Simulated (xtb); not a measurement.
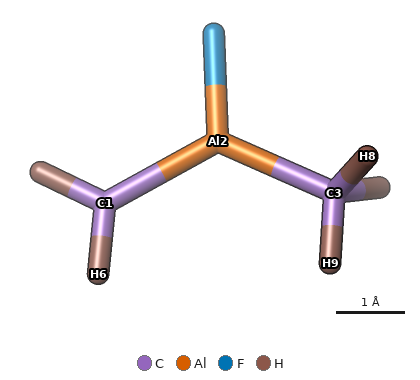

Figure 1. The input geometry (stick view, seen at a tilt; atoms are numbered from 1 in the order of the input). Sticks mark near contacts. Bond lengths as drawn: Al–C 1.92 to 1.94 Å, Al–F 1.66 Å and C–H 1.09 Å.

## Molecular dynamics, with input and output: C2H5AlF (part 1 of 2)

System: C2H5AlF, multiplicity 4.
Method: GFN1-xTB, ALPB solvent hexadecane (xtb 6.7.1).

The dynamics carries a metadynamics bias. The geometry comes from this level: PBE0-D4/def2-TZVP.

The program's output:
```
* xtb version 6.7.1
   ID    Z sym.   atoms
    1    6 c      1, 3
    2   13 al     2
    3    9 f      4
    4    1 h      5-9
spherical wallpotential with radius    4.7096776 Å

           -------------------------------------------------
          |                Calculation Setup                |
           -------------------------------------------------

          program call               : xtb mol.coord --gfn 1 --input detailed.inp --metadyn 50 --alpb hexadecane -u 3
          coordinate file            : mol.coord
          omp threads                :                     1

           -------------------------------------------------
          |                 G F N 1 - x T B                 |
           -------------------------------------------------

      * Hamiltonian:
        H0-scaling (s, p, d)           1.850000    2.250000    2.000000
        zeta-weighting                 0.000000
      * Dispersion:
        s8                             2.400000
        a1                             0.630000
        a2                             5.000000
        s9                             0.000000
      * Repulsion:
        kExp                           1.500000
        rExp                           1.000000
      * Coulomb:
        alpha                          2.000000
        third order                    atomic
        anisotropic                    false
      * Halogen bond correction:
        rad-scale                      1.300000
        damping                        0.440000

      * Solvation model:               ALPB
        Solvent                        hexadecane
        Parameter file                 internal GFN1-xTB/ALPB
        Dielectric constant                1.8800E+00
        Reference state                gsolv [1 M gas/solution]
        Free energy shift                  4.2243E-03 Eh       2.6508E+00 kcal/mol
        Temperature                        3.5000E+02 K
        Density                            6.6000E-01 kg/L
        Solvent mass                       8.6180E+01 g/mol
        Interaction kernel             P16
        Born radius scaling (c1)           1.4378E+00
        Born radii integrator          GBOBC
        Born offset                        0.0000E+00 a0       0.0000E+00 AA
        H-bond correction              false
        Ion screening                  false
        Surface tension                    1.0000E-05 Eh       1.5569E+01 dyn/cm
        Grid points                              5810 per atom

          ...................................................
          :                      SETUP                      :
          :.................................................:
          :  # basis functions                  32          :
          :  # atomic orbitals                  31          :
          :  # shells                           19          :
          :  # electrons                        23          :
          :  # halogen bonds                     0          :
          :  max. iterations                   250          :
          :  Hamiltonian                  GFN1-xTB          :
          :  restarted?                      false          :
          :  GBSA solvation                   true          :
          :  PC potential                    false          :
          :  electronic temp.          300.0000000     K    :
          :  accuracy                    1.0000000          :
          :  -> integral cutoff          0.2500000E+02      :
          :  -> integral neglect         0.1000000E-07      :
          :  -> SCF convergence          0.1000000E-05 Eh   :
          :  -> wf. convergence          0.2000000E-04 e    :
          :  Broyden damping             0.4000000          :
          :  net charge                          0          :
          :  unpaired electrons                  3          :
          ...................................................

 iter      E             dE          RMSdq      gap      omega  full diag
   1    -13.2116122 -0.132116E+02  0.658E+00    2.51       0.0  T
   2    -13.2255366 -0.139244E-01  0.398E+00    2.46       1.0  T
   3    -13.2254625  0.740958E-04  0.577E-01    2.51       1.0  T
   4    -13.2260644 -0.601939E-03  0.161E-01    2.60       1.0  T
   5    -13.2263245 -0.260056E-03  0.313E-02    2.55       1.1  T
   6    -13.2263307 -0.620346E-05  0.526E-03    2.54       6.3  T
   7    -13.2263308 -0.876963E-07  0.187E-03    2.54      17.8  T
   8    -13.2263308 -0.244645E-07  0.389E-04    2.54      85.8  T
   9    -13.2263308 -0.493653E-09  0.624E-05    2.54     534.6  T
  10    -13.2263308 -0.125233E-10  0.803E-06    2.54    4151.4  T

   *** convergence criteria satisfied after 10 iterations ***

         #    Occupation            Energy/Eh            Energy/eV
      -------------------------------------------------------------
         1        2.0000           -0.7860524             -21.3896
       ...           ...                  ...                  ...
         7        2.0000           -0.5249258             -14.2840
         8        2.0000           -0.4930732             -13.4172
         9        2.0000           -0.4929028             -13.4126
        10        2.0000           -0.4759855             -12.9522
        11        1.0000           -0.4345213             -11.8239
        12        1.0000           -0.3907984             -10.6342
        13        1.0000           -0.2289061              -6.2289 (HOMO)
        14                         -0.1355987              -3.6898 (LUMO)
        15                         -0.1248745              -3.3980
        16                         -0.1161609              -3.1609
        17                         -0.1112903              -3.0284
        18                         -0.0870570              -2.3689
       ...                                ...                  ...
        31                          0.9705129              26.4090
      -------------------------------------------------------------
                  HL-Gap            0.0933074 Eh            2.5390 eV
             Fermi-level           -0.3187529 Eh           -8.6737 eV

 SCC (total)                   0 d,  0 h,  0 min,  0.006 sec
 SCC setup                      ...        0 min,  0.001 sec ( 15.264%)
 Dispersion                     ...        0 min,  0.000 sec (  0.368%)
 classical contributions        ...        0 min,  0.000 sec (  0.121%)
 integral evaluation            ...        0 min,  0.001 sec ( 21.788%)
 iterations                     ...        0 min,  0.001 sec ( 23.004%)
 molecular gradient             ...        0 min,  0.002 sec ( 38.153%)
 printout                       ...        0 min,  0.000 sec (  1.203%)

         :::::::::::::::::::::::::::::::::::::::::::::::::::::
         ::                     SUMMARY                     ::
         :::::::::::::::::::::::::::::::::::::::::::::::::::::
         :: total energy             -13.118967892179 Eh    ::
         :: total w/o Gsasa/hb       -13.115251364237 Eh    ::
         :: gradient norm              0.152935961677 Eh/a0 ::
         :: HOMO-LUMO gap              2.539024046932 eV    ::
         ::.................................................::
         :: SCC energy               -13.226330782347 Eh    ::
         :: -> electrostatic           0.031747074877 Eh    ::
         :: -> Gsolv                  -0.006205332173 Eh    ::
         ::    -> Gelec               -0.002488804231 Eh    ::
         ::    -> Gsasa               -0.007940867157 Eh    ::
         ::    -> Ghb                  0.000000000000 Eh    ::
         ::    -> Gshift               0.004224339215 Eh    ::
         :: repulsion energy           0.109440511930 Eh    ::
         :: dispersion energy         -0.002077621763 Eh    ::
         :: halogen bond corr.         0.000000000000 Eh    ::
         :: add. restraining           0.000000000001 Eh    ::
         :: total charge              -0.000000000000 e     ::
         :::::::::::::::::::::::::::::::::::::::::::::::::::::

           -------------------------------------------------
          |                Property Printout                |
           -------------------------------------------------

    * Orbital Energies and Occupations

         #    Occupation            Energy/Eh            Energy/eV
      -------------------------------------------------------------
         1        2.0000           -0.7860524             -21.3896
         2        2.0000           -0.6363490             -17.3159
         3        2.0000           -0.6158274             -16.7575
         4        2.0000           -0.5342950             -14.5389
         5        2.0000           -0.5295844             -14.4107
         6        2.0000           -0.5291532             -14.3990
         7        2.0000           -0.5249258             -14.2840
         8        2.0000           -0.4930732             -13.4172
         9        2.0000           -0.4929028             -13.4126
        10        2.0000           -0.4759855             -12.9522
        11        1.0000           -0.4345213             -11.8239
        12        1.0000           -0.3907984             -10.6342
        13        1.0000           -0.2289061              -6.2289 (HOMO)
        14                         -0.1355987              -3.6898 (LUMO)
        15                         -0.1248745              -3.3980
        16                         -0.1161609              -3.1609
        17                         -0.1112903              -3.0284
        18                         -0.0870570              -2.3689
        19                         -0.0284870              -0.7752
        20                         -0.0137283              -0.3736
        21                          0.0466364               1.2690
        22                          0.0911984               2.4816
        23                          0.1286293               3.5002
        24                          0.1864438               5.0734
       ...                                ...                  ...
        31                          0.9705129              26.4090
      -------------------------------------------------------------
                  HL-Gap            0.0933074 Eh            2.5390 eV
             Fermi-level           -0.3187529 Eh           -8.6737 eV

  Mulliken/CM5 charges         n(s)   n(p)   n(d)
     1c    -0.10183 -0.16414   1.171  2.931  0.000
     2al    0.29950  0.18902   1.458  0.829  0.414
     3c    -0.10581 -0.21585   1.085  3.021  0.000
     4f    -0.37494 -0.36080   1.787  5.588  0.000
     5h     0.07326  0.12630   0.927  0.000  0.000
     6h     0.05395  0.10686   0.946  0.000  0.000
     7h     0.05486  0.10914   0.945  0.000  0.000
     8h     0.05508  0.10938   0.945  0.000  0.000
     9h     0.04593  0.10008   0.954  0.000  0.000

Wiberg/Mayer (AO) data.
largest (>0.10) Wiberg bond orders for each atom

 ---------------------------------------------------------------------------
     #   Z sym  total        # sym  WBO       # sym  WBO       # sym  WBO
 ---------------------------------------------------------------------------
     1   6 c    2.870 --     6 h    0.949     5 h    0.937     2 al   0.809
     2  13 al   2.624 --     4 f    0.979     1 c    0.809     3 c    0.563
     3   6 c    3.544 --     9 h    0.949     8 h    0.937     7 h    0.937
                             2 al   0.563
     4   9 f    1.116 --     2 al   0.979
     5   1 h    0.999 --     1 c    0.937
     6   1 h    1.003 --     1 c    0.949
     7   1 h    1.027 --     3 c    0.937
     8   1 h    1.027 --     3 c    0.937
     9   1 h    1.017 --     3 c    0.949
 ---------------------------------------------------------------------------

Topologies differ in total number of bonds
Writing topology from bond orders to xtbtopo.mol

 dipole moment from electron density (au)
     X       Y       Z
   0.2292   0.9018   1.5425  total (Debye):    4.579

           -------------------------------------------------
          | TOTAL ENERGY              -13.118967892179 Eh   |
          | GRADIENT NORM               0.152935961677 Eh/α |
          | HOMO-LUMO GAP               2.539024046932 eV   |
           -------------------------------------------------
           -------------------------------------------------
          |                  Meta Dynamics                  |
           -------------------------------------------------
 init_shake: metal bond            1           2 not constrained
 init_shake: metal bond            2           3 not constrained
 init_shake: metal bond            2           4 not constrained
 trajectories on xtb.trj or xtb.trj.<n>

 MD time /ps        :    0.10
 dt /fs             :    2.00
 SCC accuracy       :    2.00
 temperature /K     :  350.00
 max steps          :    50
 block length (av.) :  2500
 dumpstep(trj) /fs  :    4.00     2
 dumpstep(coords)/fs: 1000.00   500
 H atoms mass (amu) :     4
 # deg. of freedom  :    22
 SHAKE on. # bonds  :           5  all: T
 Berendsen THERMOSTAT on
 --- metadynamics parameter ---
 kpush  :    0.018
 alpha  :    0.300
 update :      50
         time (ps)    <Epot>      Ekin   <T>   T     Etot
      0    0.00      0.00000   0.0325    0.    0.   -13.08619
 average properties
 Epot               :  -12.887809267347391
 Epot (accurate SCC):  -13.147213928237200
 Ekin               :   4.7669881748329569E-002
 Etot               :  -12.840139385599061
 T                  :   1368.4520254380027
 normal exit of md()

------------------------------------------------------------------------
------------------------------------------------------------------------
 total:
 *  cpu-time:     0 d,  0 h,  0 min,  0.246 sec
 * ratio c/w:     1.000 speedup
 SCF:
 *  cpu-time:     0 d,  0 h,  0 min,  0.006 sec
 * ratio c/w:     1.000 speedup
 MD:
 *  cpu-time:     0 d,  0 h,  0 min,  0.236 sec
 * ratio c/w:     1.000 speedup
```

Standard error:
```
normal termination of xtb
```

Trajectory as extended XYZ (Å, eV, eV/Å), 25 frames, from step=0 to step=24:
```
9
Properties=species:S:1:pos:R:3 step=0 time_fs=0.0 energy=-356.97796
C    -0.6864    1.5875   -0.8200
Al   -0.1128   -0.2287   -0.5965
C     0.6071   -1.0023    1.0293
F    -0.2532   -1.2094   -1.9247
H    -1.0868    1.9892   -1.7488
H    -0.6490    2.3368   -0.0310
H    -0.0093   -1.8398    1.3706
H     1.6112   -1.4034    0.8601
H     0.6679   -0.2763    1.8437
9
Properties=species:S:1:pos:R:3 step=1 time_fs=4.0 energy=-357.36532
C    -0.7123    1.6238   -0.8194
Al   -0.1024   -0.2270   -0.5958
C     0.6080   -1.0025    1.0697
F    -0.2481   -1.2375   -1.9272
H    -1.0660    2.0665   -1.7485
H    -0.5883    2.2752    0.0442
H    -0.0863   -1.8147    1.3065
H     1.6232   -1.3653    0.8812
H     0.6215   -0.1894    1.7995
9
Properties=species:S:1:pos:R:3 step=2 time_fs=8.0 energy=-357.85993
C    -0.7534    1.6896   -0.8141
Al   -0.0934   -0.2352   -0.6088
C     0.6385   -1.0293    1.1479
F    -0.2523   -1.2807   -1.9471
H    -1.0649    2.1436   -1.7529
H    -0.5338    2.2095    0.1169
H    -0.1454   -1.7885    1.2323
H     1.6534   -1.3341    0.8745
H     0.5858   -0.1149    1.7437
```
